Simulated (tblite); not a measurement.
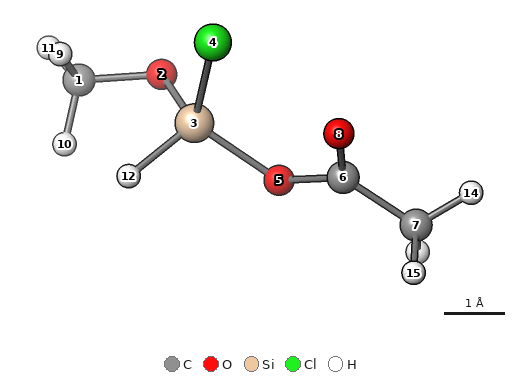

The structure as given in the input (ball-and-stick view, seen at a tilt; atoms are numbered from 1 in the order of the input).

**Run report: C$_{3}$H$_{7}$ClO$_{3}$Si, geometry relaxation (part 1 of 3)**

System: C$_{3}$H$_{7}$ClO$_{3}$Si.
Method: GFN2-xTB geometry optimisation, gas phase (tblite 0.8.0).

It belongs to a series of runs on one base structure; here: constitutional isomer.

Input file
```
{"job": {"kind": "relax", "xc": "GFN2-xTB", "basis": "xTB"}, "charge": 0, "multiplicity": 1}
C     -3.157200    -0.475400    -0.457500
O     -1.958700    -0.104200    -1.073000
Si    -0.845800     0.163900     0.216300
Cl    -0.792300     2.189300     0.713800
O      0.754200    -0.440900    -0.132100
C      1.880700     0.338700     0.128300
C      3.255100    -0.144900    -0.160200
O      1.731600     1.483500     0.634300
H     -3.414400     0.348100     0.243000
H     -2.931800    -1.366200     0.164200
H     -3.996400    -0.613900    -1.155300
H     -1.390500    -0.562000     1.387200
H      3.252100    -1.069000    -0.770300
H      3.905600     0.608200    -0.614700
H      3.703300    -0.347400     0.854000
```

The first line tells a small driver script what to run in tblite; the rest is the geometry in Å.

Run on 1 CPU thread, shared host.

Launch command:
```bash
OMP_NUM_THREADS=1 python <driver script> task.json out
```

Output
```
step      E/eV     max force
  0    -777.40051    4.379
  1    -777.65883    5.268
  2    -777.90851    1.038
  3    -778.03306    0.982
  4    -778.16522    1.242
  5    -778.22980    0.897
  6    -778.34344    1.168
  7    -778.41183    1.023
  8    -778.48236    0.709
  9    -778.52460    0.575
 10    -778.57733    0.631
 11    -778.61953    0.765
 12    -778.66538    0.755
 13    -778.70430    0.425
 14    -778.73171    0.391
 15    -778.75425    0.511
 16    -778.77513    0.395
 17    -778.78857    0.281
 18    -778.79883    0.304
 19    -778.80846    0.325
 20    -778.81768    0.280
 21    -778.82529    0.207
 22    -778.83041    0.167
 23    -778.83430    0.158
 24    -778.83787    0.158
 25    -778.84081    0.179
 26    -778.84378    0.168
 27    -778.84772    0.189
 28    -778.85296    0.189
 29    -778.85673    0.168
 30    -778.85940    0.158
 31    -778.86154    0.134
 32    -778.86376    0.144
 33    -778.86632    0.172
 34    -778.86925    0.174
 35    -778.87254    0.169
 36    -778.87614    0.158
 37    -778.88004    0.156
 38    -778.88383    0.158
 39    -778.88698    0.142
 40    -778.88957    0.132
 41    -778.89206    0.130
 42    -778.89451    0.134
 43    -778.89694    0.130
 44    -778.89937    0.124
 45    -778.90226    0.139
 46    -778.90563    0.145
 47    -778.90912    0.116
 48    -778.91117    0.085
 49    -778.91238    0.086
 50    -778.91337    0.116
 51    -778.91450    0.117
 52    -778.91580    0.112
 53    -778.91705    0.082
 54    -778.91804    0.085
 55    -778.91901    0.104
 56    -778.92015    0.091
 57    -778.92124    0.079
 58    -778.92206    0.073
 59    -778.92281    0.075
 60    -778.92350    0.082
 61    -778.92417    0.061
 62    -778.92481    0.067
 63    -778.92548    0.075
 64    -778.92617    0.073
 65    -778.92689    0.069
 66    -778.92767    0.087
 67    -778.92870    0.087
 68    -778.93011    0.087
 69    -778.93172    0.100
 70    -778.93314    0.130
 71    -778.93434    0.087
 72    -778.93550    0.143
 73    -778.93684    0.094
 74    -778.93830    0.073
 75    -778.93937    0.075
 76    -778.94015    0.108
 77    -778.94117    0.096
 78    -778.94240    0.116
 79    -778.94493    0.196
 80    -778.94653    0.180
 81    -778.94864    0.251
 82    -778.95058    0.134
 83    -778.95150    0.133
 84    -778.95193    0.061
 85    -778.95241    0.058
 86    -778.95299    0.058
 87    -778.95358    0.059
 88    -778.95429    0.066
 89    -778.95489    0.076
 90    -778.95553    0.063
 91    -778.95595    0.048
 92    -778.95643    0.048
 93    -778.95684    0.040
 94    -778.95706    0.040
 95    -778.95719    0.033
 96    -778.95729    0.033
 97    -778.95740    0.039
 98    -778.95753    0.039
 99    -778.95764    0.035
100    -778.95773    0.022
101    -778.95778    0.017
102    -778.95784    0.017
103    -778.95793    0.029
104    -778.95804    0.032
105    -778.95815    0.038
106    -778.95824    0.026
107    -778.95833    0.026
108    -778.95844    0.025
109    -778.95859    0.037
110    -778.95876    0.035
111    -778.95895    0.041
112    -778.95916    0.044
113    -778.95942    0.047
114    -778.95968    0.058
115    -778.96004    0.054
116    -778.96039    0.054
117    -778.96068    0.048
118    -778.96083    0.030
119    -778.96094    0.023
120    -778.96104    0.021
121    -778.96116    0.031
122    -778.96129    0.041
123    -778.96145    0.059
124    -778.96163    0.064
125    -778.96186    0.057
126    -778.96205    0.044
127    -778.96226    0.030
128    -778.96243    0.031
129    -778.96257    0.021
130    -778.96269    0.037
131    -778.96280    0.021
132    -778.96288    0.020
133    -778.96294    0.016
134    -778.96298    0.015
135    -778.96302    0.011
136    -778.96304    0.013
137    -778.96306    0.009
```

Trajectory as extended XYZ (Å, eV, eV/Å), 32 of the 138 frames kept, from step=0 to step=137
```
15
Properties=species:S:1:pos:R:3:forces:R:3 step=0 energy=-777.40051
C    -3.1572   -0.4754   -0.4575   -0.5910   0.2120   0.9170
O    -1.9587   -0.1042   -1.0730    1.9680   0.1820   1.5230
Si   -0.8458    0.1639    0.2163    0.5930   0.6400  -0.9940
Cl   -0.7923    2.1893    0.7138   -0.6760  -1.1890  -0.4740
O     0.7542   -0.4409   -0.1321    0.3020   1.5320   0.4580
C     1.8807    0.3387    0.1283   -1.9640   3.6890   1.3080
C     3.2551   -0.1449   -0.1602    0.2490  -1.3470   0.4450
O     1.7316    1.4835    0.6343    0.8820  -3.8660  -1.5380
H    -3.4144    0.3481    0.2430   -0.4230  -0.5030  -0.3080
H    -2.9318   -1.3662    0.1642   -0.9120   0.1740  -0.5450
H    -3.9964   -0.6139   -1.1553    0.6840  -0.0910   0.0230
H    -1.3905   -0.5620    1.3872    0.7000   0.1220  -0.3310
H     3.2521   -1.0690   -0.7703    0.0330   0.4960   0.4160
H     3.9056    0.6082   -0.6147   -0.5150  -0.0150   0.0340
H     3.7033   -0.3474    0.8540   -0.3320  -0.0350  -0.9350
15
Properties=species:S:1:pos:R:3:forces:R:3 step=4 energy=-778.16522
C    -3.1449   -0.4568   -0.4314    0.0850  -0.0010   0.0500
O    -1.8703   -0.1131   -0.9592   -0.3420  -0.2970  -0.3600
Si   -0.7852    0.1988    0.1960   -0.1070  -0.1600   0.6760
Cl   -0.8552    2.1078    0.6719   -0.3640   0.6530  -0.0190
O     0.7393   -0.3406   -0.1216    0.4950  -0.1900  -0.4750
C     1.8528    0.3733    0.1279   -0.1000   1.0970   0.5730
C     3.2209   -0.1800   -0.1499   -0.0520  -0.2410  -0.0740
O     1.7685    1.4650    0.6363    0.3250  -0.3820  -0.1660
H    -3.4637    0.3334    0.2423   -0.1960   0.0450   0.0660
H    -3.0128   -1.3713    0.1354   -0.2950  -0.1990   0.1360
H    -3.9277   -0.6160   -1.1708    0.4870   0.1580  -0.4140
H    -1.3065   -0.5447    1.3481    0.5900  -0.1150   0.1410
H     3.2502   -1.0696   -0.7570   -0.1880  -0.2640  -0.0970
H     3.8426    0.5898   -0.6058   -0.2410   0.0850  -0.1060
H     3.6877   -0.3680    0.8159   -0.0960  -0.1910   0.0690
15
Properties=species:S:1:pos:R:3:forces:R:3 step=9 energy=-778.52460
C    -3.1394   -0.4675   -0.4104    0.0090  -0.0820  -0.3120
O    -1.8254   -0.1986   -0.8654   -0.0200  -0.1310   0.3440
Si   -0.7406    0.2276    0.2588   -0.1820   0.0740   0.3140
Cl   -1.0199    2.1843    0.6180    0.0450  -0.2020  -0.0230
O     0.7835   -0.2271   -0.2151   -0.3930   0.4010   0.1240
C     1.8747    0.4525    0.1605    0.0190  -0.1870  -0.1580
C     3.1761   -0.2281   -0.1526    0.0730   0.1630  -0.0080
O     1.8479    1.5288    0.6886   -0.1630  -0.2660   0.0060
H    -3.5444    0.3208    0.2383    0.2400  -0.0820  -0.2730
H    -3.1708   -1.4108    0.1418    0.0790   0.0820  -0.0420
H    -3.7361   -0.5651   -1.3096   -0.2490   0.0370  -0.0550
H    -1.0553   -0.5999    1.4250    0.3430   0.1420   0.1160
H     3.1616   -1.1294   -0.7657   -0.3760   0.2690   0.0920
H     3.7326    0.5705   -0.6336    0.4530  -0.1910  -0.1350
H     3.6510   -0.4501    0.7996    0.1210  -0.0270   0.0110
15
Properties=species:S:1:pos:R:3:forces:R:3 step=13 energy=-778.70430
C    -3.1446   -0.5006   -0.4595    0.0800   0.0500   0.0680
O    -1.7852   -0.2908   -0.7426    0.0720  -0.1410  -0.0620
Si   -0.7521    0.2632    0.3641    0.1180  -0.1740   0.0190
Cl   -1.1151    2.2084    0.5891   -0.0090  -0.0030   0.1580
O     0.7367   -0.0869   -0.2624    0.2040  -0.2400  -0.0690
C     1.8746    0.4798    0.1530   -0.1310   0.3790   0.1420
C     3.1640   -0.2269   -0.1576   -0.2230  -0.0140  -0.0990
O     1.8640    1.5262    0.7406    0.0220   0.1080   0.2080
H    -3.5392    0.3023    0.1630   -0.0590   0.1770  -0.1080
H    -3.2552   -1.4201    0.1251   -0.0880  -0.0450  -0.3490
H    -3.6767   -0.5282   -1.4133    0.0180  -0.1860   0.2260
H    -0.8183   -0.6078    1.5388    0.0390   0.3020   0.0990
H     3.0067   -1.1108   -0.7585   -0.0270  -0.1060  -0.1350
H     3.7836    0.5034   -0.6834    0.0730  -0.2450   0.0920
H     3.6525   -0.5033    0.7816   -0.0880   0.1390  -0.1920
15
Properties=species:S:1:pos:R:3:forces:R:3 step=18 energy=-778.79883
C    -3.1295   -0.5088   -0.4746    0.0070  -0.0400  -0.0670
O    -1.7437   -0.3905   -0.6501    0.0490  -0.0320  -0.0330
Si   -0.7222    0.2603    0.4118   -0.0070  -0.0070   0.0760
Cl   -1.1916    2.1972    0.6075    0.0200  -0.1400   0.1180
O     0.7454   -0.0073   -0.2905   -0.0010   0.0250   0.0120
C     1.8728    0.5486    0.1666    0.0410  -0.0500   0.0330
C     3.1092   -0.2308   -0.1870    0.1080   0.0000  -0.0240
O     1.8749    1.5512    0.8256    0.0460  -0.1150  -0.0410
H    -3.5451    0.3263    0.0894    0.0790   0.0100   0.0530
H    -3.3446   -1.4419    0.0396   -0.0430  -0.0790   0.1760
H    -3.6085   -0.5431   -1.4482    0.0580   0.0370  -0.2110
H    -0.6372   -0.5310    1.6441   -0.1200   0.2770  -0.0340
H     2.8870   -1.1138   -0.7786   -0.0910   0.0880   0.0100
H     3.8133    0.4087   -0.7094   -0.0390   0.1090  -0.1860
H     3.6155   -0.5171    0.7318   -0.1080  -0.0840   0.1180
15
Properties=species:S:1:pos:R:3:forces:R:3 step=22 energy=-778.83041
C    -3.1252   -0.5232   -0.4894    0.0910  -0.0340  -0.0370
O    -1.7280   -0.4311   -0.6343    0.0020  -0.0370   0.0550
Si   -0.7148    0.2537    0.4166   -0.0220   0.0170  -0.0200
Cl   -1.2052    2.1714    0.6523   -0.0520   0.0660   0.0300
O     0.7526    0.0094   -0.2911   -0.0500  -0.0370  -0.0090
C     1.8837    0.5556    0.1725   -0.0590   0.0460  -0.0260
C     3.1108   -0.2266   -0.2029   -0.0950   0.0070   0.0140
O     1.8843    1.5418    0.8536    0.0730  -0.0450  -0.0060
H    -3.5199    0.3325    0.0674    0.0360  -0.1310  -0.0610
H    -3.3722   -1.4524    0.0362    0.0160   0.1640  -0.0270
H    -3.5745   -0.5463   -1.4856    0.1030   0.0080   0.0810
H    -0.6232   -0.4437    1.6907   -0.0910   0.0230   0.0610
H     2.8324   -1.0966   -0.7885    0.0500   0.0020  -0.0230
H     3.8162    0.3956   -0.7524   -0.0890  -0.0170   0.0660
H     3.5785   -0.5319    0.7329    0.0880  -0.0320  -0.0990
15
Properties=species:S:1:pos:R:3:forces:R:3 step=27 energy=-778.84772
C    -3.0957   -0.5373   -0.5054   -0.0060   0.0240   0.0280
O    -1.6980   -0.4856   -0.5842    0.0650   0.0190   0.0300
Si   -0.7122    0.2675    0.4404   -0.0320   0.0430   0.1810
Cl   -1.2570    2.1749    0.6772   -0.0330   0.0010  -0.0340
O     0.7392    0.0487   -0.2969   -0.0360  -0.0010   0.0310
C     1.8801    0.5646    0.1752   -0.0430  -0.0290   0.0860
C     3.0831   -0.2367   -0.2153    0.0510  -0.0520  -0.0450
O     1.9093    1.5350    0.8770   -0.0270   0.0100  -0.0060
H    -3.5031    0.3148    0.0334    0.0270   0.1870   0.0130
H    -3.4064   -1.4362    0.0230    0.0430  -0.1740  -0.0100
H    -3.4967   -0.5451   -1.5157    0.0020  -0.0530  -0.0850
H    -0.6003   -0.3815    1.7453   -0.0710   0.0380  -0.0710
H     2.7918   -1.0951   -0.8067   -0.0130  -0.0660  -0.0740
H     3.7839    0.3810   -0.7667    0.0390   0.0770  -0.0550
H     3.5777   -0.5610    0.6975    0.0340  -0.0220   0.0130
15
Properties=species:S:1:pos:R:3:forces:R:3 step=31 energy=-778.86154
C    -3.0730   -0.5435   -0.5107   -0.0060  -0.0040  -0.0130
O    -1.6721   -0.5128   -0.5481   -0.0250   0.0880   0.0180
Si   -0.7237    0.2890    0.4739    0.0330   0.0200  -0.0230
Cl   -1.2961    2.1876    0.6942   -0.0350   0.0340  -0.0710
O     0.7192    0.0644   -0.2781    0.0370  -0.0920   0.0900
C     1.8729    0.5513    0.1883    0.0320   0.0240  -0.0260
C     3.0724   -0.2511   -0.2343   -0.0180   0.0500  -0.0050
O     1.9179    1.5237    0.8877    0.0440  -0.0450   0.0510
H    -3.4722    0.3323    0.0059   -0.0120  -0.0520  -0.0550
H    -3.4019   -1.4461    0.0089    0.0070   0.0280  -0.0110
H    -3.4391   -0.5605   -1.5374   -0.0030  -0.0160   0.0180
H    -0.6361   -0.3307    1.7832    0.0030  -0.0490   0.0970
H     2.7762   -1.1037   -0.8389    0.0200   0.0720   0.0150
H     3.7600    0.3916   -0.7810   -0.0360  -0.0320  -0.0450
H     3.5914   -0.5835    0.6645   -0.0410  -0.0250  -0.0420
15
Properties=species:S:1:pos:R:3:forces:R:3 step=35 energy=-778.87254
C    -3.0541   -0.5508   -0.5220    0.0360   0.0220  -0.0230
O    -1.6546   -0.5093   -0.5106    0.0150  -0.0220  -0.0530
Si   -0.7260    0.3098    0.5151   -0.0470  -0.0490   0.0590
Cl   -1.3404    2.2068    0.6824    0.0600  -0.0520  -0.0610
O     0.7141    0.0486   -0.2317    0.0100   0.0680   0.1060
C     1.8744    0.5467    0.2001    0.0470  -0.0890   0.1110
C     3.0619   -0.2489   -0.2565    0.0410  -0.0420  -0.0550
O     1.9384    1.5041    0.9184   -0.0380   0.0310   0.0100
H    -3.4551    0.3379   -0.0363   -0.1610  -0.0430   0.0260
H    -3.3970   -1.4508   -0.0071    0.0030   0.0740   0.0380
H    -3.3926   -0.5812   -1.5575    0.0340  -0.0130  -0.0210
H    -0.6594   -0.2951    1.8411    0.0120   0.0500  -0.0490
H     2.7585   -1.0904   -0.8671   -0.0750  -0.0260  -0.0660
H     3.7383    0.3912   -0.8151    0.0480   0.0420  -0.0040
H     3.5890   -0.6106    0.6251    0.0140   0.0500  -0.0170
15
Properties=species:S:1:pos:R:3:forces:R:3 step=40 energy=-778.88957
C    -3.0227   -0.5539   -0.5445   -0.0880  -0.0280   0.0010
O    -1.6281   -0.5055   -0.4692   -0.0560  -0.0230   0.0100
Si   -0.7422    0.3273    0.5816    0.0150  -0.0140  -0.0650
Cl   -1.3832    2.2184    0.6418    0.0880   0.0420  -0.0110
O     0.7100    0.0284   -0.1224    0.0150  -0.0070  -0.0010
C     1.8869    0.5255    0.2511    0.0100   0.0620  -0.0430
C     3.0500   -0.2524   -0.3042   -0.0400   0.0270   0.0500
O     1.9766    1.4774    0.9754    0.0770  -0.0460   0.0080
H    -3.4800    0.3301   -0.0978    0.0130   0.0370  -0.0410
H    -3.3856   -1.4355   -0.0168   -0.0120  -0.0730   0.0270
H    -3.3045   -0.6201   -1.5944   -0.0120  -0.0050  -0.0240
H    -0.7017   -0.2236    1.9239   -0.0280  -0.0110   0.0560
H     2.7094   -1.0715   -0.9326   -0.0170   0.0860   0.0440
H     3.7122    0.4048   -0.8667   -0.0590  -0.0220   0.0770
H     3.5984   -0.6412    0.5528    0.0940  -0.0260  -0.0890
15
Properties=species:S:1:pos:R:3:forces:R:3 step=44 energy=-778.89937
C    -3.0290   -0.5596   -0.5537    0.0680  -0.0300  -0.0030
O    -1.6336   -0.4974   -0.4644    0.0200   0.0040   0.0430
Si   -0.7549    0.3262    0.5999    0.0210   0.0180   0.0510
Cl   -1.3581    2.2333    0.6148    0.0910   0.0230  -0.0080
O     0.7115    0.0018   -0.0604    0.0400   0.0720  -0.0240
C     1.8943    0.5160    0.2754    0.0510  -0.0680   0.0790
C     3.0448   -0.2476   -0.3172    0.0430  -0.0150  -0.0050
O     2.0091    1.4603    1.0042   -0.0540   0.0510   0.0240
H    -3.4967    0.3335   -0.1325    0.0160  -0.0530  -0.0440
H    -3.3703   -1.4407   -0.0075   -0.1120   0.0200  -0.0490
H    -3.2826   -0.6456   -1.6107   -0.0850  -0.0420   0.0530
H    -0.7569   -0.1937    1.9611   -0.0310   0.0050  -0.0610
H     2.6877   -1.0443   -0.9601   -0.0120  -0.0170  -0.0020
H     3.6951    0.4220   -0.8722   -0.0250   0.0810  -0.0460
H     3.6353   -0.6562    0.5014   -0.0280  -0.0490  -0.0090
15
Properties=species:S:1:pos:R:3:forces:R:3 step=49 energy=-778.91238
C    -3.0225   -0.5785   -0.5668   -0.0110   0.0040  -0.0050
O    -1.6307   -0.4968   -0.4365   -0.0030  -0.0510   0.0150
Si   -0.7597    0.3347    0.6313   -0.0250   0.0320  -0.0380
Cl   -1.2915    2.2611    0.5772    0.0540   0.0530  -0.0180
O     0.7240   -0.0120    0.0203   -0.0270  -0.0090   0.0250
C     1.9172    0.4978    0.3332   -0.0310   0.0370  -0.0230
C     3.0426   -0.2422   -0.3378   -0.0210   0.0270  -0.0240
O     2.0499    1.4414    1.0601   -0.0160  -0.0750   0.0380
H    -3.5133    0.3222   -0.1971    0.0180   0.0290   0.0440
H    -3.3926   -1.4423   -0.0115    0.0070   0.0120   0.0180
H    -3.2638   -0.6997   -1.6227    0.0540  -0.0410  -0.0230
H    -0.8410   -0.1410    2.0025    0.0220  -0.0380  -0.0150
H     2.6485   -1.0066   -1.0001    0.0160   0.0160  -0.0020
H     3.6510    0.4683   -0.8933   -0.0030  -0.0130  -0.0120
H     3.6776   -0.6983    0.4191   -0.0350   0.0170   0.0220
15
Properties=species:S:1:pos:R:3:forces:R:3 step=53 energy=-778.91705
C    -3.0274   -0.5814   -0.5673    0.0300  -0.0220   0.0260
O    -1.6351   -0.5085   -0.4285    0.0010   0.0340   0.0060
Si   -0.7649    0.3422    0.6255    0.0170  -0.0300   0.0480
Cl   -1.2490    2.2810    0.5620    0.0200  -0.0150  -0.0250
O     0.7220   -0.0138    0.0292    0.0050   0.0110  -0.0520
C     1.9140    0.4998    0.3392    0.0020  -0.0450   0.0250
C     3.0396   -0.2335   -0.3417   -0.0240  -0.0050   0.0040
O     2.0490    1.4285    1.0846   -0.0260  -0.0460   0.0000
H    -3.5122    0.3234   -0.1964    0.0110  -0.0060  -0.0520
H    -3.4036   -1.4395   -0.0082   -0.0010  -0.0110   0.0410
H    -3.2584   -0.7196   -1.6241    0.0200   0.0390   0.0140
H    -0.8420   -0.1519    1.9924   -0.0110   0.0240  -0.0230
H     2.6450   -0.9973   -1.0043   -0.0010   0.0220  -0.0160
H     3.6469    0.4767   -0.8993   -0.0050  -0.0200   0.0280
H     3.6717   -0.6982    0.4150   -0.0370   0.0690  -0.0230
15
Properties=species:S:1:pos:R:3:forces:R:3 step=57 energy=-778.92124
C    -3.0100   -0.5962   -0.5748   -0.0140   0.0150   0.0090
O    -1.6247   -0.5170   -0.3959    0.0140   0.0120  -0.0060
Si   -0.7715    0.3526    0.6549    0.0310   0.0210  -0.0290
Cl   -1.2045    2.3019    0.5335    0.0000  -0.0270  -0.0350
O     0.7168   -0.0287    0.0802   -0.0070  -0.0270  -0.0520
C     1.9148    0.4786    0.3727   -0.0210   0.0210  -0.0240
C     3.0205   -0.2243   -0.3667    0.0090   0.0030  -0.0260
O     2.0676    1.3838    1.1427   -0.0120  -0.0270   0.0320
H    -3.5040    0.3206   -0.2510   -0.0110   0.0220  -0.0110
H    -3.4093   -1.4349   -0.0006    0.0240   0.0050   0.0020
H    -3.2066   -0.7580   -1.6354    0.0080  -0.0120   0.0200
H    -0.8996   -0.0986    2.0272    0.0160  -0.0140   0.0610
H     2.6146   -0.9644   -1.0466   -0.0420  -0.0360  -0.0090
H     3.6175    0.4966   -0.9189   -0.0180   0.0750   0.0190
H     3.6740   -0.7041    0.3567    0.0240  -0.0300   0.0480
15
Properties=species:S:1:pos:R:3:forces:R:3 step=62 energy=-778.92481
C    -3.0066   -0.5967   -0.5705   -0.0110   0.0100  -0.0100
O    -1.6231   -0.5144   -0.3849   -0.0130  -0.0010  -0.0110
Si   -0.7663    0.3567    0.6601   -0.0120  -0.0300   0.0150
Cl   -1.1705    2.3072    0.5000   -0.0190   0.0020   0.0030
O     0.7131   -0.0346    0.0697   -0.0020  -0.0110  -0.0280
C     1.9079    0.4686    0.3763   -0.0050  -0.0300   0.0470
C     3.0149   -0.2184   -0.3745   -0.0050   0.0110   0.0370
O     2.0576    1.3497    1.1748   -0.0150  -0.0060   0.0100
H    -3.5064    0.3253   -0.2690    0.0120   0.0000   0.0110
H    -3.4074   -1.4293    0.0117    0.0090   0.0250   0.0050
H    -3.1909   -0.7744   -1.6302   -0.0180  -0.0250  -0.0030
H    -0.8992   -0.0981    2.0355    0.0350   0.0510  -0.0270
H     2.6006   -0.9546   -1.0567    0.0530   0.0250   0.0010
H     3.6022    0.5211   -0.9139   -0.0130  -0.0110  -0.0080
H     3.6697   -0.7002    0.3498    0.0050  -0.0100  -0.0430
```

The GFN2-xTB geometry optimisation behind this (15 atoms in its input) took 1.8 s of wall time on one thread of Arm Neoverse N1, with a peak memory of 0.18 GiB. The machine was shared with other jobs, which can slow a run.
